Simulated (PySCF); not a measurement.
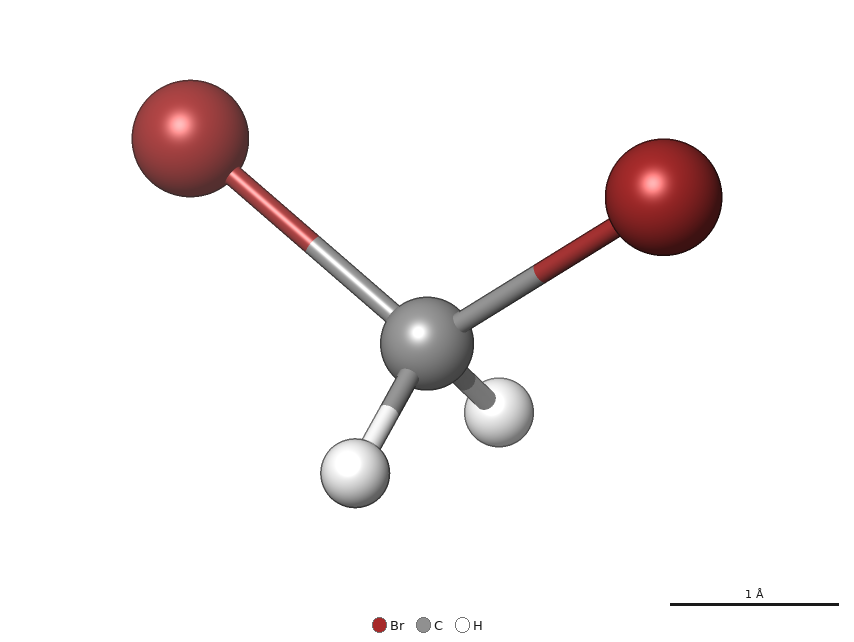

Ball-and-stick drawing of a structure. Every bond is drawn as one stick, whatever its order.

The computed structure is the end point of a GFN2-xTB optimisation. No frequency run is at hand to confirm it as a minimum.

Give the formula.

Answer. CH₂Br₂, 5 atoms: 1 carbon, 2 hydrogen and 2 bromine.

Give the symmetry (Schoenflies symbol).

Answer. C2v.

How many sets of symmetry-equivalent atoms are there?

Answer. 3: 2 Br, 1 C, 2 H.

Name functional groups in it.

Answer. Among them: C–Br bond.

Count the bonded pairs by element.

Answer. 2 C–Br, 2 C–H.

The parts below concern this one geometry. Atoms keep their numbers from picture to picture.

Shape

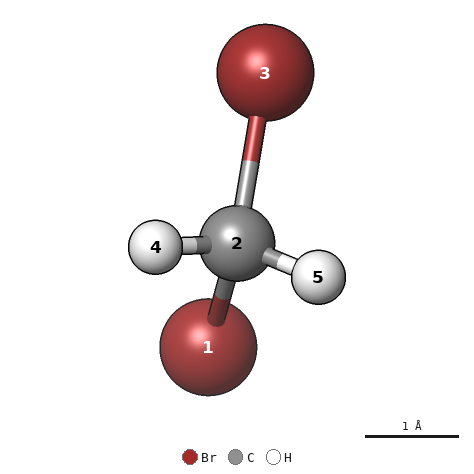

Atoms carry their numbers in the input. No frequency run is at hand to confirm it as a minimum.

Give the bond lengths.

| bond | length (Å) | order |
| --- | --- | --- |
| Br1–C2 | 1.939 | single |
| C2–Br3 | 1.939 | single |
| C2–H4 | 1.088 | single |
| C2–H5 | 1.088 | single |

Polarisability

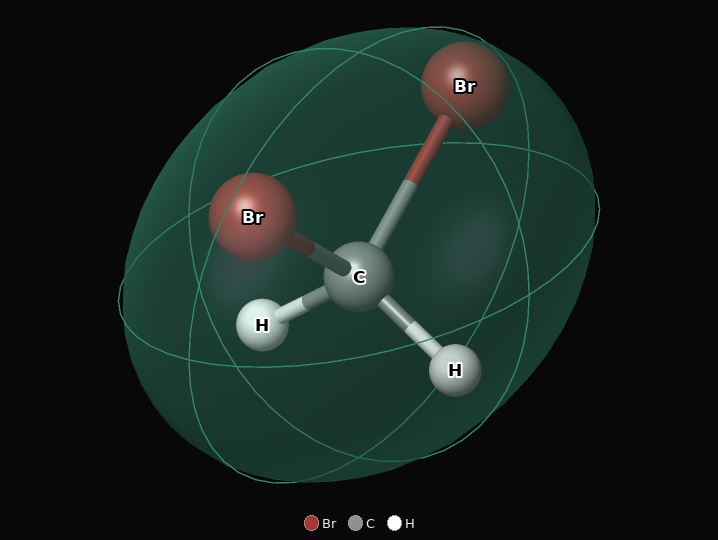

The ellipsoid shows the static dipole polarisability: its half-axes are proportional to the principal values. No frequency run is at hand to confirm it as a minimum. Computed with CAM-B3LYP/def2-SVPD (PySCF 2.14.0).

How large and how anisotropic is the polarisability?

Answer. Principal values 46.3, 50.8, 75.1 bohr³; mean 57.4 bohr³ (8.51 Å³); anisotropy 26.9 bohr³, so the longest axis is 1.62 times the shortest.

Core levels

No frequency run is at hand to confirm it as a minimum. Properties computed with delta-SCF UKS SCAN, pcX-2 on the ionised atom, pcseg-1 elsewhere, spin-free X2C (PySCF 2.14.0).

Give the core-electron binding energies (to vacuum) of C2 1s.

```tsv
atom	level	binding energy (eV)
C2	1s	293.3
```

Excitation

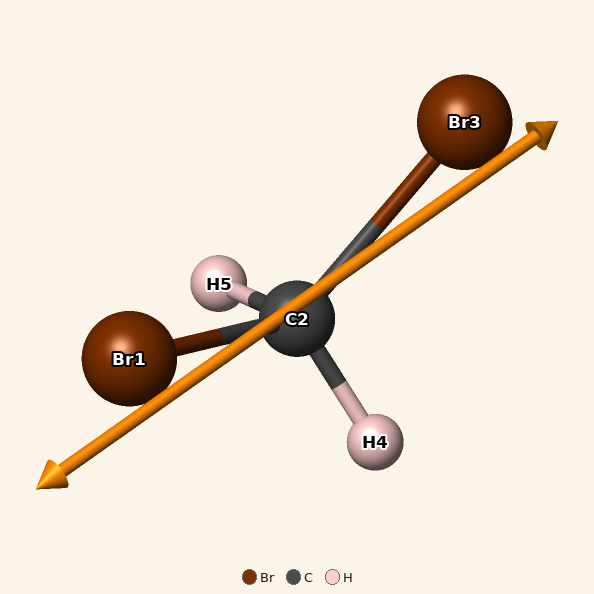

The double arrow shows the direction of the transition dipole to excited singlet state 1 (its length means nothing). No frequency run is at hand to confirm it as a minimum. Method: TDDFT CAM-B3LYP/def2-SVPD, vertical, gas phase, core orbitals frozen in the response (PySCF 2.14.0).

Where does the transition lie, and how strong is it?

Answer. 5.65 eV (219 nm), oscillator strength 0.022, mainly HOMO → LUMO (weight 0.88); transition dipole 1.02 D.

The geometry is semi-empirical. Around Br such bond lengths and angles can be off by a tenth of an ångström or more and by several degrees, and values that hang on the shape move with them.

Run times: of two timed runs behind this (inputs of 5 atoms), the shorter took 2.7 s of wall time and the longer 11 s, on one thread (processor not recorded). Of these: TDDFT CAM-B3LYP/def2-SVPD, 11 s.
